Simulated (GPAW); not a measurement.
# 2H-TiCl2 monolayer in an electric field, part 2 of 2

Wanted: the out-of-plane polarisability of 2H-TiCl2 monolayer.

GPAW 26.7.0; GPAW, PAW setups; layer in a repeated cell with vacuum, relaxation of atoms and in-plane cell (the session's first sound run).

So far. Step 8 (Field on): The dipole is now 0.0237 e Å, against -4.1e-4 in the run without a field. Step 9 (In a field): The dipole is now 0.0474 e Å, against -4.1e-4 in the run without a field.

## 10. Field on

Level of this step: GPAW, PAW setups; slab in vacuum (GPAW).

run.py reads:

```python
import json
import numpy as np
from ase import Atoms
from gpaw import GPAW, PW
from gpaw.external import ConstantElectricField

slab = Atoms(
    ['Cl', 'Ti', 'Cl'],
    positions=[
        [-0.00000, 1.88930, 9.00000],
        [-0.00000, -0.00000, 10.58613],
        [-0.00000, 1.88930, 12.17226]],
    cell=[[3.27236, 0.0, 0.0], [-1.63618, 2.83395, 0.0], [0.0, 0.0, 21.1723]],
    pbc=[True, True, False])

slab.calc = GPAW(mode=PW(400), xc='PBE', kpts={'size': (9, 9, 1), 'gamma': True},
                 occupations={'name': 'fermi-dirac', 'width': 0.05}, nbands='160%',
                 convergence={'density': 1e-05}, maxiter=200,
                 poissonsolver={'dipolelayer': 'xy'},
                 external=ConstantElectricField(0.3, [0, 0, 1]),
                 symmetry={'tolerance': 1e-3}, txt='slab.txt')
result = {}
energy = slab.get_potential_energy()
fermi = slab.calc.get_fermi_level()
v = slab.calc.get_electrostatic_potential().mean((0, 1)) - fermi
n = slab.calc.get_pseudo_density().mean((0, 1))
L = slab.cell[2, 2]
z = np.arange(len(v)) * L / len(v)
low, high = slab.positions[:, 2].min(), slab.positions[:, 2].max()
below, above = np.interp([low - 6.8, high + 6.8], z, v)
slopes = [np.interp(x, z, np.gradient(v, z)) for x in (low - 6.8, high + 6.8)]
eps = np.array([[slab.calc.get_eigenvalues(k, s) for k in range(len(slab.calc.get_ibz_k_points()))]
                for s in range(slab.calc.get_number_of_spins())]) - fermi
top, bottom = eps[eps < 0].max(), eps[eps > 0].min()
dipole = slab.get_dipole_moment()[2]
print(f'energy {energy:.4f} eV, Fermi level {fermi:.4f} eV, dipole {dipole:.5f} e A')
print(f'potential 6.8 A off the faces, from the Fermi level: lower {below:.4f} eV, upper {above:.4f} eV')
print(f'slope of the potential there: lower {slopes[0]:.5f}, upper {slopes[1]:.5f} eV/A')
print(f'nearest levels on the mesh: {top:.4f} and {bottom:.4f} eV')
print('magnetic moment', round(slab.get_magnetic_moment(), 3))
result.update(energy=energy, fermi=fermi, dipole=dipole, below=below, above=above, slopes=slopes, edges=[top, bottom],
              z=z.tolist(), v=v.tolist(), n=n.tolist(), positions=slab.positions.tolist(),
              forces=slab.get_forces(apply_constraint=False).tolist(), moments=slab.get_magnetic_moments().tolist())
json.dump(result, open('result.json', 'w'))
```

Started as:

```
> OMP_NUM_THREADS=1 OPENBLAS_NUM_THREADS=1 python run.py
```

Output:

```text
energy -14.7399 eV, Fermi level -0.6072 eV, dipole 0.07109 e A
potential 6.8 A off the faces, from the Fermi level: lower 4.5310 eV, upper 3.1438 eV
slope of the potential there: lower -0.00003, upper 0.00003 eV/A
nearest levels on the mesh: -0.4183 and 0.5012 eV
magnetic moment 0.0
```

Run time: 67 s. Hardware: 1 thread of Arm Neoverse V1, shared host; peak memory 0.25 GiB.

The dipole is now 0.0711 e Å, against -4.1e-4 in the run without a field.

## 11. The series

The members are put on one axis.

This step: induced dipole against applied field (GPAW 26.7.0).

Table of dipole along the normal by field:

| field (V/Å) | dipole along the normal (e·Å) |
| --- | --- |
| -0.200 | -0.0474 |
| -0.100 | -0.0237 |
| -0.050 | -0.0118 |
| 0.000 | -4.1e-4 |
| 0.050 | 0.0118 |
| 0.100 | 0.0237 |
| 0.200 | 0.0474 |
| 0.300 | 0.0711 |

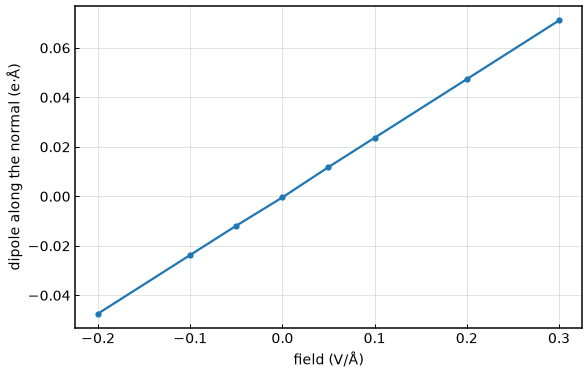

Dipole along the normal against field.

## 12. A changed run

One more run, with changed settings.

This step: GPAW, PAW setups; slab in vacuum (GPAW 26.7.0).

Edit run.py of step 10 so:

```diff
@@ -4,3 +4,2 @@
 from gpaw import GPAW, PW
-from gpaw.external import ConstantElectricField
 
@@ -17,5 +16,4 @@
                  occupations={'name': 'fermi-dirac', 'width': 0.05}, nbands='160%',
-                 convergence={'density': 1e-05}, maxiter=200,
+                 convergence={'density': 1e-05}, maxiter=75,
                  poissonsolver={'dipolelayer': 'xy'},
-                 external=ConstantElectricField(0.3, [0, 0, 1]),
                  symmetry={'tolerance': 1e-3}, txt='slab.txt')
@@ -29,4 +27,4 @@
 low, high = slab.positions[:, 2].min(), slab.positions[:, 2].max()
-below, above = np.interp([low - 6.8, high + 6.8], z, v)
-slopes = [np.interp(x, z, np.gradient(v, z)) for x in (low - 6.8, high + 6.8)]
+below, above = np.interp([low - 1.0, high + 1.0], z, v)
+slopes = [np.interp(x, z, np.gradient(v, z)) for x in (low - 1.0, high + 1.0)]
 eps = np.array([[slab.calc.get_eigenvalues(k, s) for k in range(len(slab.calc.get_ibz_k_points()))]
@@ -36,3 +34,3 @@
 print(f'energy {energy:.4f} eV, Fermi level {fermi:.4f} eV, dipole {dipole:.5f} e A')
-print(f'potential 6.8 A off the faces, from the Fermi level: lower {below:.4f} eV, upper {above:.4f} eV')
+print(f'potential 1.0 A off the faces, from the Fermi level: lower {below:.4f} eV, upper {above:.4f} eV')
 print(f'slope of the potential there: lower {slopes[0]:.5f}, upper {slopes[1]:.5f} eV/A')
```

Output:

```text
energy -14.7293 eV, Fermi level -0.6029 eV, dipole -0.00041 e A
potential 1.0 A off the faces, from the Fermi level: lower 2.2178 eV, upper 2.2259 eV
slope of the potential there: lower -5.65769, upper 5.65859 eV/A
nearest levels on the mesh: -0.4191 and 0.5021 eV
magnetic moment 0.0
```

Run time: 20 s. Hardware: 1 thread; peak memory 0.18 GiB.

The run finished. A setting was moved off its sound value on purpose, so it serves as a test and not as the result.

The fault put into the input: the potential probed 1 A off the face (probe = 1.0).

## 13. Outcome

| Item | Value |
| --- | --- |
| work function, upper and lower face (Fermi level placed in the gap by the smearing) | 3.836 and 3.828 eV |
| ionisation energy from the upper face (highest filled level on the mesh) | 4.25 eV |
| electron affinity from the upper face (lowest empty Kohn-Sham level on the mesh) | 3.33 eV |
| dipole along the normal | -4.1e-4 e Å |
| induced dipole per field | 0.237 e Å per V/Å |
| out-of-plane polarisability per area, α/(ε0 A) | 4.62 Å |

**Reading.** The field induces 0.237 e Å per V/Å, a polarisable thickness α/(ε0 A) of 4.62 Å beside 3.17 Å between the outermost nuclei. A perfect conductor would give the distance between its two image planes; a dielectric of thickness t gives t(1 - 1/ε). The levels nearest the Fermi level on the mesh lie 0.921 eV apart, so the slab is gapped there: the smearing puts the Fermi level inside the gap, and from either face the ionisation energy is the work function plus 0.42 eV. Both are Kohn-Sham levels on the mesh, and semilocal gaps are too small, so the affinity tends to come out too large and the ionisation energy too small. The induced dipole is linear in the field over this range. The starting lattice was a guess from atomic radii; the relaxation moved it by -3 %. The small printed dipole stands for a step of 7.9 meV from the lower to the upper face, and the probes find 8.3 meV; values this small are near the numerical noise of both. The layer's cell and atoms come from the relaxation; spin-orbit coupling and temperature are left out.

[Logs are printed without paths, hosts, clocks, repeated set-up lines and the standing remarks that a program may print on its own settings, such as how far it seeks lower states.]

[Hosts, paths, dates, database ids (printed as entryN), source tags and the programs' standing remarks are cut or masked in the printed files.]
